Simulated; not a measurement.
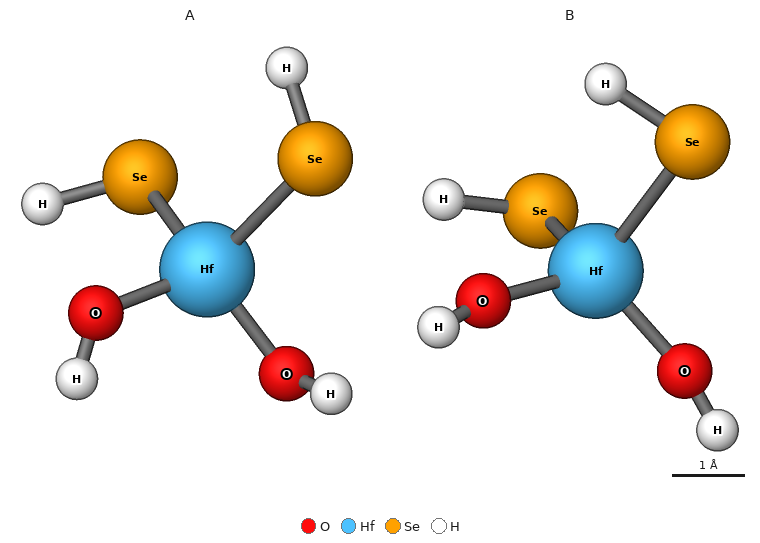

Two geometries of HfH₄Se₂O₂, drawn at one scale. One is the start of a relaxation, the other its converged end. The picture is a ball-and-stick view, seen from a free direction.

These are results of RKS PBE0-D4/def2-TZVP, not measurements. (force threshold 0.005 eV/Å; at most 150 steps)

**Which geometry has the lower energy?**

Structure B is the relaxed one. The start comes from GFN2-xTB. The atom that moves furthest after the best rigid fit is an H atom (1.08 Å). Largest moves by element: H 1.08 Å, Se 0.74 Å, O 0.27 Å, Hf 0.14 Å. Near-neighbour distances that change, for instance: Hf–Se 2.488 → 2.599 Å, H–Se 1.424 → 1.471 Å, Hf–O 1.857 → 1.903 Å, H–O 0.963 → 0.952 Å. Bond angles that change, for instance: Hf–O–H 122.5° → 166.9°, Hf–O–H 122.9° → 164.5°, O–Hf–Se 123.0° → 108.8°. Among other motions, groups turn about Hf–Se by about 45°, Hf–Se by about 30°. Over 17 accepted moves (19 points after the start) the energy falls by 85.3 kJ/mol. The largest force component goes from 2.3 to 0.0023 eV/Å. The line search rejected the trial steps at points 7, 13 of the run, counted from 0.

Timing: a run of the PBE0-D4/def2-TZVP relaxation behind this (9 atoms in its input) took 1.8 min (wall time) on 4 threads of Arm Neoverse V2. Launch command: `dft run in.yaml --threads 4 --pin off --events-out ev --progress --plain --max-ram 10444MiB`. The host was shared, so the time is rough. The program was a development build.
